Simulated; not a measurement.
# YCrSe2O (element-swapped structure): how the settings move a single-point run

Aim: see which settings change the result for YCrSe2O (element-swapped structure), by how much, and at what cost.

Method: reference: DFT r2SCAN, plane waves, PAW, scalar-relativistic, no spin polarisation.

## (1) Starting point

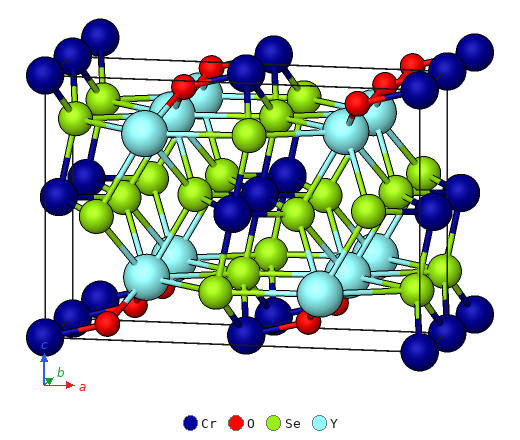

Start, viewed slightly off an axis; chromium blue, oxygen red, selenium green, yttrium light teal. 1×2×1 cells are drawn. Atoms on the faces are drawn again on the opposite ones. The cell drawn here is the conventional one.

As a file:

```xyz
10
Lattice="0.0000 0.0000 3.7429 0.0281 -8.0466 0.0000 5.8285 0.0000 1.8714" Properties=species:S:1:pos:R:3 pbc="T T T"
Cr    0.0140   -4.0233    1.8714
Cr    0.0000    0.0000    0.0000
O     1.9614   -7.5558    3.7429
O     3.8951   -0.4908    1.8714
Se    5.3334   -6.4485    3.7429
Se    0.5231   -1.5981    1.8714
Y     2.7524   -6.3814    1.8714
Y     3.1041   -1.6652    3.7429
Se    1.6072   -4.2671    3.7429
Se    4.2493   -3.7795    1.8714
```

## (2) Baseline

input.yaml

```yaml
crystal:
  lattice:
    - [0.0, 0.0, 3.7428625]
    - [0.02808686, -8.04659348, 0.0]
    - [5.82846268, 0.0, 1.87143125]
  atoms:
    - { symbol: Cr, position: [0.5, 0.5, 0.0] }
    - { symbol: Cr, position: [0.0, 0.0, 0.0] }
    - { symbol: O, position: [0.834, 0.939, 0.332] }
    - { symbol: O, position: [0.166, 0.061, 0.668] }
    - { symbol: Se, position: [0.5444, 0.8014, 0.9112] }
    - { symbol: Se, position: [0.4556, 0.1986, 0.0888] }
    - { symbol: "Y", position: [0.26579, 0.79306, 0.46842] }
    - { symbol: "Y", position: [0.73421, 0.20694, 0.53158] }
    - { symbol: Se, position: [0.8634, 0.5303, 0.2732] }
    - { symbol: Se, position: [0.1366, 0.4697, 0.7268] }
  symmetry: { tolerance: 0.0003 }
kpoints:
  mp_grid: { grid: [5, 3, 5], shift: [0, 0, 0] }
magnetization:
  spin_polarized: false
scf:
  occupations: { method: fermi_dirac, width: 0.0336 }
hamiltonian:
  pseudopotentials: { kind: paw }
  xc: r2scan
basis:
  ecutwfc: 500
output:
  forces: true
  stress: true
  eigenvalues: true
```

Command:

```
$ dft run input.yaml --threads 1 --pin off --max-ram 2560MiB --backend cpu --events-out ev --progress --plain --runs-dir out
```

What it wrote (excerpt; [...] marks lines left out):

```text
Warning: RAYON_NUM_THREADS=1 ignored (pool sized by the plan → 1); use --threads N
[...]
Pseudopotentials: kind: paw
Pseudopotential: Cr, paw, valence charge 14, recommended cutoff 500 eV (meta_gga), Cr.paw
Pseudopotential: O, paw, valence charge 6, recommended cutoff 500 eV (meta_gga), O.paw
Pseudopotential: Se, paw, valence charge 16, recommended cutoff 500 eV (meta_gga), Se.paw
Pseudopotential: Y, paw, valence charge 11, recommended cutoff 500 eV (meta_gga), Y.paw
Functional definition: r2SCAN
[...]
Crystal: 10 atoms, lattice volume = 175.538 Å³
Basis set: ecut = 500 eV, 4453 PW (Γ), exchange–correlation on 120×240×180 points (64 copies of the dense FFT grid, shifted against one another)
Bands: 76, of which v1, the nominal top of the filled ones, is band 63 counted from 1 (62 counted from 0)
Symmetry: 4 space group operations
Space group: C2/m (ITA 12), of the structure as read, at distance tolerance 1.7e-3 Å
k-points: 24 of 75
[...]
SCF iter   1: F=—  HF=-37545.285478 eV  |F-HF|=—  |Δ(HF+E_count)|=         —  Δρ=3.91e-2  dr2=4.29e0  dr2_τ=2.84e-1  ethr=1.77e-3  ⟨swp⟩=6.0  Hψ=6245  notcnv=0  defer=18
[...]
SCF iter  24: F=-37545.324769 eV  HF=-37545.324769 eV  |F-HF|=7.68e-9  |Δ(HF+E_count)|=   4.62e-9  Δρ=2.06e-6  dr2=9.92e-9  dr2_τ=2.59e-10  ethr=7.94e-11  ⟨swp⟩=2.0  Hψ=5155  notcnv=0
[...]
SCF converged after 24 iterations
Free energy (F): -37545.324769 eV
[...]
E sigma→0 (E₀):  -37545.282613 eV
Entropy (-TS):   -0.084313 eV (-8.431 meV/atom)
Fermi energy:    12.022707 eV
[...]
--- Forces (eV/Å), atoms counted from 1 ---
  atom   1  Cr     0.00000000     0.00000000     0.00000000
  atom   2  Cr     0.00000000     0.00000000     0.00000000
  atom   3  O     -0.21378134     0.18420520     0.00000000
  atom   4  O      0.21378134    -0.18420520     0.00000000
  atom   5  Se    -0.00435495     0.05912305     0.00000000
  atom   6  Se     0.00435495    -0.05912305     0.00000000
  atom   7  Y     -0.17705289    -1.38884878     0.00000000
  atom   8  Y      0.17705289     1.38884878     0.00000000
[...]
--- Stress (GPa, compression-positive) ---
       -6.651672       0.748571       0.000000
        0.748569      -3.875341       0.000000
        0.000000       0.000000      -3.742665
  P = ⅓ Tr σ = -4.7566 GPa (-47.566 kbar)
--- Band table (eV; the first three rows and the last of 24) ---
[...]
```

Run time: 63 s. Hardware: 1 thread of an x86-64 CPU, shared host; peak memory 1 GiB.

## (3) Changed: mp_grid.grid [2, 2, 2], ecutwfc 300 eV, accuracy low

input.yaml: that of step 2 with these lines changed.

```diff
@@ -18,3 +18,3 @@
 kpoints:
-  mp_grid: { grid: [5, 3, 5], shift: [0, 0, 0] }
+  mp_grid: { grid: [2, 2, 2], shift: [0, 0, 0] }
 magnetization:
@@ -27,3 +27,3 @@
 basis:
-  ecutwfc: 500
+  ecutwfc: "300 eV"
 output:
@@ -32 +32,6 @@
   eigenvalues: true
+  write_density: true
+  write_potential: true
+  elf: true
+  volumetric_format: npy
+accuracy: low
```

Command:

```
$ dft run input.yaml --threads 1 --pin off --max-ram 2560MiB --backend cpu --events-out ev --progress --plain --runs-dir out
```

What it wrote (excerpt; [...] marks lines left out):

```text
Warning: basis.ecutwfc = 300 eV is below the records' recommended 500 eV, and the density's cutoff is lower with it unless basis.ecutrho_ratio is high enough to keep the records' density cutoff: compare with a run at a higher cutoff
settings of this run that can trade accuracy for cost: accuracy: low. Do not mix this run's numbers with those of runs without the same settings; the input reference describes each key
Warning: RAYON_NUM_THREADS=1 ignored (pool sized by the plan → 1); use --threads N
[...]
[... 6 set-up lines as earlier in the session ...]
[...]
Crystal: 10 atoms, lattice volume = 175.538 Å³
[...]
SCF converged after 23 iterations
Free energy (F): -37543.686188 eV
[...]
E sigma→0 (E₀):  -37543.654070 eV
Entropy (-TS):   -0.064235 eV (-6.423 meV/atom)
Fermi energy:    11.929557 eV
[...]
--- Forces (eV/Å), atoms counted from 1 ---
  atom   1  Cr     0.00000000     0.00000000     0.00000000
  atom   2  Cr     0.00000000     0.00000000     0.00000000
  atom   3  O     -0.42926930     0.09570230     0.00000000
  atom   4  O      0.42926930    -0.09570230     0.00000000
  atom   5  Se     0.14165333    -0.07905349     0.00000000
  atom   6  Se    -0.14165333     0.07905349     0.00000000
  atom   7  Y     -0.16301877    -1.18298492     0.00000000
  atom   8  Y      0.16301877     1.18298492     0.00000000
[...]
--- Stress (GPa, compression-positive) ---
       -9.549938       1.336169       0.000000
        1.336167      -5.144745       0.000000
        0.000000       0.000000      -0.814685
  P = ⅓ Tr σ = -5.1698 GPa (-51.698 kbar)
--- Band table (eV; the first three rows and the last of 6) ---
[...]
settings of this run that can trade accuracy for cost: accuracy: low. Do not mix this run's numbers with those of runs without the same settings; the input reference describes each key
```

It took 11 s on 1 thread of an x86-64 CPU, shared host; peak memory 0.57 GiB.

Changing the k-point mesh, cutoff and accuracy level moves the energy by +163.9 meV/atom, and the pressure goes from -4.8 to -5.2 GPa and the largest force goes from 1.40 to 1.19 eV/Å. More than one kind of setting changed, and this run alone doesn't tell their shares apart. The log warns that the cutoff is under what these potentials recommend, so the shift holds truncation error. The variant is not converged in its settings.

## (4) Variant: occupations.method cold, occupations.width 0.05, mixing.algorithm broyden, mixing.beta 0.7, dispersion d3bj

input.yaml: that of step 2 with these lines changed.

```diff
@@ -22,3 +22,4 @@
 scf:
-  occupations: { method: fermi_dirac, width: 0.0336 }
+  occupations: { method: cold, width: 0.05 }
+  mixing: { algorithm: broyden, beta: 0.7 }
 hamiltonian:
@@ -26,2 +27,3 @@
   xc: r2scan
+  dispersion: d3bj
 basis:
```

Command:

```
$ dft run input.yaml --threads 1 --pin off --max-ram 2560MiB --backend cpu --events-out ev --progress --plain --runs-dir out
```

What it wrote (excerpt; [...] marks lines left out):

```text
Warning: the engine holds no damping parameters fitted to this dispersion correction and functional, so the run takes those fitted to r2scan beside the three-body term, which d3bj leaves out (hamiltonian.dispersion, under Limitations)
Warning: RAYON_NUM_THREADS=1 ignored (pool sized by the plan → 1); use --threads N
[...]
[... 6 set-up lines as earlier in the session ...]
[...]
Crystal: 10 atoms, lattice volume = 175.538 Å³
Basis set: ecut = 500 eV, 4453 PW (Γ), exchange–correlation on 120×240×180 points (64 copies of the dense FFT grid, shifted against one another)
[...]
SCF converged after 18 iterations
Stability not checked: this state was not tested for a lower state beside it, because cold or Methfessel-Paxton smearing, or corrected tetrahedra, fill the levels in a way that the test cannot read (fill_not_monotonic; see scf.lower_state_search)
Free energy (F): -37546.945010 eV
[...]
E sigma→0 (E₀):  -37546.944132 eV
Entropy (-TS):   -0.002634 eV (-0.263 meV/atom)
Fermi energy:    12.023544 eV
[...]
--- Forces (eV/Å), atoms counted from 1 ---
  atom   1  Cr     0.00000000     0.00000000     0.00000000
  atom   2  Cr     0.00000000     0.00000000     0.00000000
  atom   3  O     -0.24359774     0.17965593     0.00000000
  atom   4  O      0.24359774    -0.17965593     0.00000000
  atom   5  Se    -0.02016681     0.03513267     0.00000000
  atom   6  Se     0.02016681    -0.03513267     0.00000000
  atom   7  Y     -0.15932195    -1.38275597     0.00000000
  atom   8  Y      0.15932195     1.38275597     0.00000000
[...]
--- Stress (GPa, compression-positive) ---
       -8.340510       0.734953       0.000000
        0.734973      -5.362586       0.000000
        0.000000       0.000000      -5.344480
  P = ⅓ Tr σ = -6.3492 GPa (-63.492 kbar)
--- Band table (eV; the first three rows and the last of 24) ---
[...]
```

Run time: 52 s. Hardware: 1 thread of an x86-64 CPU, shared host; peak memory 1 GiB.

The energy moves by -166.2 meV/atom, nearly all of it the dispersion term itself (-166.3 meV/atom); that offset belongs to the model and is no gain or loss of stability; the pressure goes from -4.8 to -6.3 GPa. The damping parameters are borrowed, as the log notes.

## (5) Variant: hubbard.sites [{species: Y, l: d, u_eff: 2.0}], hubbard.double_counting amf

input.yaml: that of step 2 with these lines changed.

```diff
@@ -26,2 +26,3 @@
   xc: r2scan
+  hubbard: { sites: [{ species: "Y", l: d, u_eff: 2.0 }], double_counting: amf }
 basis:
```

Command:

```
$ dft run input.yaml --threads 1 --pin off --max-ram 2560MiB --backend cpu --events-out ev --progress --plain --runs-dir out
```

What it wrote (excerpt; [...] marks lines left out):

```text
Warning: RAYON_NUM_THREADS=1 ignored (pool sized by the plan → 1); use --threads N
Cr: projections on atomic orbitals take those of the free atom [Ne] 3s2 3p6 3d5 4s1, of charge +0.00 (hamiltonian.pseudopotentials.projection_atoms); the dataset's partial waves leave at most 7.0e-7 of an orbital's norm unspanned inside its sphere
O: projections on atomic orbitals take those of the free atom [He] 2s2 2p4, of charge +0.00 (hamiltonian.pseudopotentials.projection_atoms); the dataset's partial waves leave at most 1.9e-8 of an orbital's norm unspanned inside its sphere
Se: projections on atomic orbitals take those of the free atom [Ar] 3d10 4s2 4p4, of charge +0.00 (hamiltonian.pseudopotentials.projection_atoms); the dataset's partial waves leave at most 2.3e-6 of an orbital's norm unspanned inside its sphere
[...]
SCF converged after 29 iterations
Free energy (F): -37545.328046 eV
[...]
E sigma→0 (E₀):  -37545.285830 eV
Entropy (-TS):   -0.084431 eV (-8.443 meV/atom)
Fermi energy:    12.022863 eV
[...]
DFT+U double counting: amf (around mean field; hamiltonian.hubbard.double_counting)
--- Forces (eV/Å), atoms counted from 1 ---
  atom   1  Cr     0.00000000     0.00000000     0.00000000
  atom   2  Cr     0.00000000     0.00000000     0.00000000
  atom   3  O     -0.21017836     0.18420043     0.00000000
  atom   4  O      0.21017836    -0.18420043     0.00000000
  atom   5  Se    -0.00495211     0.05647034     0.00000000
  atom   6  Se     0.00495211    -0.05647034     0.00000000
  atom   7  Y     -0.18383526    -1.38920528     0.00000000
  atom   8  Y      0.18383526     1.38920528     0.00000000
[...]
--- Stress (GPa, compression-positive) ---
       -6.601563       0.756606       0.000000
        0.756613      -3.907111       0.000000
        0.000000       0.000000      -3.760867
  P = ⅓ Tr σ = -4.7565 GPa (-47.565 kbar)
--- Band table (eV; the first three rows and the last of 24) ---
[...]
Occupation matrices written to <dir>
```

It took 83 s on 1 thread of an x86-64 CPU, shared host; peak memory 1.3 GiB.

Changing the Hubbard U leaves the energy as it was (-0.3 meV/atom). Cost: 29 SCF cycles against 24.

## (6) Variant: dr2_threshold 1.0e-09, accuracy high

input.yaml: that of step 2 with these lines changed.

```diff
@@ -23,2 +23,3 @@
   occupations: { method: fermi_dirac, width: 0.0336 }
+  convergence: { dr2_threshold: 1.0e-09 }
 hamiltonian:
@@ -32 +33,6 @@
   eigenvalues: true
+  write_density: true
+  write_potential: true
+  elf: true
+  volumetric_format: npy
+accuracy: high
```

Command:

```
$ dft run input.yaml --threads 1 --pin off --max-ram 2560MiB --backend cpu --events-out ev --progress --plain --runs-dir out
```

What it wrote (excerpt; [...] marks lines left out):

```text
Warning: RAYON_NUM_THREADS=1 ignored (pool sized by the plan → 1); use --threads N
[...]
[... 6 set-up lines as earlier in the session ...]
[...]
Crystal: 10 atoms, lattice volume = 175.538 Å³
Basis set: ecut = 500 eV, 4453 PW (Γ), exchange–correlation on 160×360×270 points (125 copies of the dense FFT grid, shifted against one another)
Bands: 76, of which v1, the nominal top of the filled ones, is band 63 counted from 1 (62 counted from 0)
[... 1 set-up line as earlier in the session ...]
[...]
SCF converged after 25 iterations
Free energy (F): -37545.324773 eV
[...]
E sigma→0 (E₀):  -37545.282616 eV
Entropy (-TS):   -0.084314 eV (-8.431 meV/atom)
Fermi energy:    12.022706 eV
[...]
--- Forces (eV/Å), atoms counted from 1 ---
  atom   1  Cr     0.00000000     0.00000000     0.00000000
  atom   2  Cr     0.00000000     0.00000000     0.00000000
  atom   3  O     -0.21382613     0.18419230     0.00000000
  atom   4  O      0.21382613    -0.18419230     0.00000000
  atom   5  Se    -0.00433994     0.05910844     0.00000000
  atom   6  Se     0.00433994    -0.05910844     0.00000000
  atom   7  Y     -0.17703245    -1.38881484     0.00000000
  atom   8  Y      0.17703245     1.38881484     0.00000000
[...]
--- Stress (GPa, compression-positive) ---
       -6.651737       0.748555       0.000000
        0.748552      -3.875380       0.000000
        0.000000       0.000000      -3.742569
  P = ⅓ Tr σ = -4.7566 GPa (-47.566 kbar)
--- Band table (eV; the first three rows and the last of 24) ---
[...]
```

Wall time 91 s (1 thread of an x86-64 CPU, shared host); peak memory 1.7 GiB.

Changing the convergence setting and accuracy level hardly moves the energy: 0.0 meV/atom.

## (7) Comparison

| run | ending | energy change | pressure (GPa) | gap (eV) | force (eV/Å) | cycles | time |
| --- | --- | --- | --- | --- | --- | --- | --- |
| reference | converged | 0 | -4.8 | 0.00 | 1.40 | 24 | 63 s |
| 1: mp_grid.grid [2, 2, 2], ecutwfc 300 eV, accuracy low | converged | +163.9 meV/atom | -5.2 | 0.00 | 1.19 | 23 | 11 s |
| 2: occupations.method cold, occupations.width 0.05, mixing.algorithm broyden, mixing.beta 0.7, dispersion d3bj | converged | -166.2 meV/atom (σ→0) (offset of the dispersion model) | -6.3 | 0.00 | 1.39 | 18 | 52 s |
| 3: hubbard.sites [{species: Y, l: d, u_eff: 2.0}], hubbard.double_counting amf | converged | -0.3 meV/atom (U changed: no physical gain or loss) | -4.8 | 0.00 | 1.40 | 29 | 83 s |
| 4: dr2_threshold 1.0e-09, accuracy high | converged | 0.0 meV/atom | -4.8 | 0.00 | 1.40 | 25 | 91 s |

Times don't compare one to one where runs were asked for different outputs or read a saved state (see the inputs); cycles may leave out searches for a lower state.

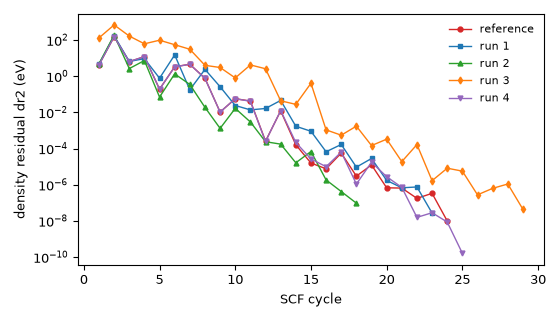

Residual by cycle in the longest SCF loop of each run; runs are numbered as in the table.

Of the converged runs whose energies compare with the reference's, «mp_grid.grid [2, 2, 2], ecutwfc 300 eV, accuracy low» moves the energy most (+163.9 meV/atom). Run 1 ran under the cutoff that the potentials recommend, as the log warns, so basis error is mixed into its values. A changed U is a change of model: its shifts are not errors of convergence. The reference leaves spin out although Cr can carry a moment, so its state need not be the lowest.

The reference is no final answer either: its mesh is coarse for a cell with so small a gap or none; the structure is made up and not relaxed.
